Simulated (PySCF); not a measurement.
**Core-level calculation of C2H7Ge2N**

C2H7Ge2N, SMILES C#[C][GeH2][NH][GeH3], computed with delta-SCF UKS PBE0, pcX-2 on the ionised atom, pcseg-1 elsewhere, spin-free X2C (PySCF 2.14.0).

Figures and captions count atoms from 1; the log counts them from 0 in places.

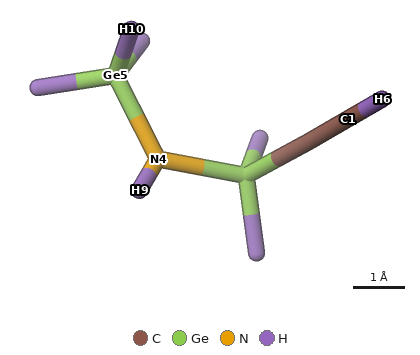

Figure 1. The structure (stick view, seen at a tilt; atoms are numbered from 1 in the order of the input). Sticks mark near contacts. Bond lengths as drawn: C–C 1.22 Å, C–Ge 1.91 Å, C–H 1.08 Å, Ge–H 1.53 to 1.55 Å, Ge–N 1.83 to 1.84 Å and H–N 1.02 Å.

Input file:
```
{"job": {"kind": "xps", "xc": "PBE0"}, "charge": 0, "multiplicity": 1}
C      2.711656     1.433151     0.288308
C      1.998719     0.507641    -0.052870
Ge     0.839789    -0.925898    -0.568099
N     -0.716797    -0.927915     0.390773
Ge    -2.107664     0.252005     0.151632
H      3.343952     2.250228     0.587855
H      0.473433    -0.730656    -2.045590
H      1.578317    -2.247851    -0.310723
H     -0.622690    -1.282703     1.338767
H     -1.881673     1.608240     0.857719
H     -2.226343     0.478138    -1.365260
H     -3.385980    -0.397909     0.714501
```

The first line tells a small driver script what to run in PySCF; the rest is the geometry in Å.

Hardware: 1 CPU thread, shared host.

Launch command:
```bash
OMP_NUM_THREADS=1 python <driver script> task.json out
```

Log:
```
ground state, core basis on atom 0 (C), 162 functions
  cycle   1  E = -4322.38858166  |g| = 4.79e-01
  cycle   2  E = -4322.34907797  |g| = 6.25e-01
  cycle   3  E = -4322.44025447  |g| = 1.12e-01
  cycle   4  E = -4322.44313797  |g| = 2.96e-02
  cycle   5  E = -4322.44332539  |g| = 1.48e-02
  cycle   6  E = -4322.44337473  |g| = 5.07e-03
  cycle   7  E = -4322.44338323  |g| = 4.16e-04
  E(ground) = -4322.44969870 Eh
hole in C 1s of atom 0
  cycle   1  E = -4311.21662020  |g| = 1.51e+00
  cycle   2  E = -4309.19626244  |g| = 2.18e+00
  cycle   3  E = -4311.47503564  |g| = 7.55e-01
  cycle   4  E = -4311.70254005  |g| = 4.33e-01
  cycle   5  E = -4311.77849350  |g| = 1.61e-01
  cycle   6  E = -4311.78861991  |g| = 5.30e-02
  cycle   7  E = -4311.79014887  |g| = 1.41e-02
  cycle   8  E = -4311.79033142  |g| = 5.32e-03
  cycle   9  E = -4311.79040224  |g| = 3.41e-03
  cycle  10  E = -4311.79045151  |g| = 1.35e-03
  cycle  11  E = -4311.79045813  |g| = 4.26e-04
  E(ion) = -4311.79674427 Eh   <S^2> = 0.8018   hole on atom = 1.000   binding energy = 289.882 eV
ground state, core basis on atom 1 (C), 162 functions
  cycle   1  E = -4322.44502910  |g| = 6.15e-02
  cycle   2  E = -4322.44450030  |g| = 5.09e-02
  cycle   3  E = -4322.44461616  |g| = 4.63e-02
  cycle   4  E = -4322.44516121  |g| = 1.42e-03
  cycle   5  E = -4322.44516270  |g| = 3.03e-04
  E(ground) = -4322.45147502 Eh
hole in C 1s of atom 1
  cycle   1  E = -4311.22527165  |g| = 1.52e+00
  cycle   2  E = -4309.80313179  |g| = 2.07e+00
  cycle   3  E = -4311.64790817  |g| = 5.33e-01
  cycle   4  E = -4311.72889180  |g| = 3.78e-01
  cycle   5  E = -4311.79352121  |g| = 9.35e-02
  cycle   6  E = -4311.79699758  |g| = 4.22e-02
  cycle   7  E = -4311.79796668  |g| = 1.01e-02
  cycle   8  E = -4311.79816394  |g| = 5.76e-03
  cycle   9  E = -4311.79831551  |g| = 3.25e-03
  cycle  10  E = -4311.79837108  |g| = 1.22e-03
  cycle  11  E = -4311.79837286  |g| = 2.44e-04
  E(ion) = -4311.80465439 Eh   <S^2> = 0.8113   hole on atom = 1.000   binding energy = 289.715 eV
ground state, core basis on atom 3 (N), 162 functions
  cycle   1  E = -4322.45625136  |g| = 7.67e-02
  cycle   2  E = -4322.45581990  |g| = 5.32e-02
  cycle   3  E = -4322.45596233  |g| = 4.70e-02
  cycle   4  E = -4322.45645654  |g| = 9.98e-03
  cycle   5  E = -4322.45648358  |g| = 1.73e-03
  cycle   6  E = -4322.45648375  |g| = 1.84e-04
  E(ground) = -4322.46250067 Eh
hole in N 1s of atom 3
  cycle   1  E = -4306.90571049  |g| = 1.88e+00
  cycle   2  E = -4306.28984459  |g| = 2.05e+00
  cycle   3  E = -4307.58402034  |g| = 3.47e-01
  cycle   4  E = -4307.60280465  |g| = 2.39e-01
  cycle   5  E = -4307.63108263  |g| = 8.09e-02
  cycle   6  E = -4307.63423763  |g| = 1.39e-02
  cycle   7  E = -4307.63435061  |g| = 2.57e-03
  cycle   8  E = -4307.63435600  |g| = 7.77e-04
  cycle   9  E = -4307.63435614  |g| = 2.91e-04
  E(ion) = -4307.64038331 Eh   <S^2> = 0.7625   hole on atom = 1.000   binding energy = 403.330 eV
```

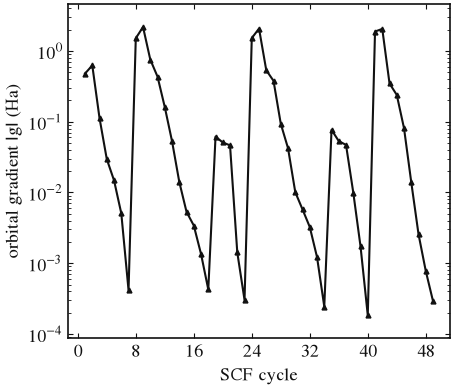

Figure 2. Convergence of the self-consistent field: orbital gradient |g| against the SCF cycle. All cycles printed in the log are drawn one after another.

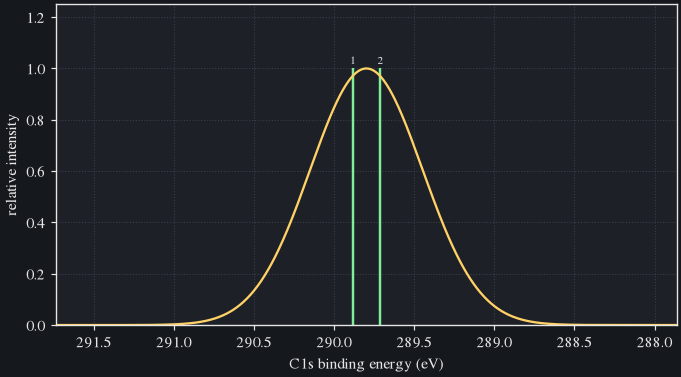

Figure 3. C1s binding energies by ΔSCF of the atoms computed, labelled by atom number, with a Gaussian envelope of 0.8 eV full width. They run from 289.71 eV (atom 2) to 289.88 eV (atom 1).

Summary:

| quantity | value |
| --- | --- |
| outcome | converged |
| wall time | 72 s |
| peak memory | 0.71 GiB |

Hardware used: one thread of Arm Neoverse N1. The machine was shared with other jobs.
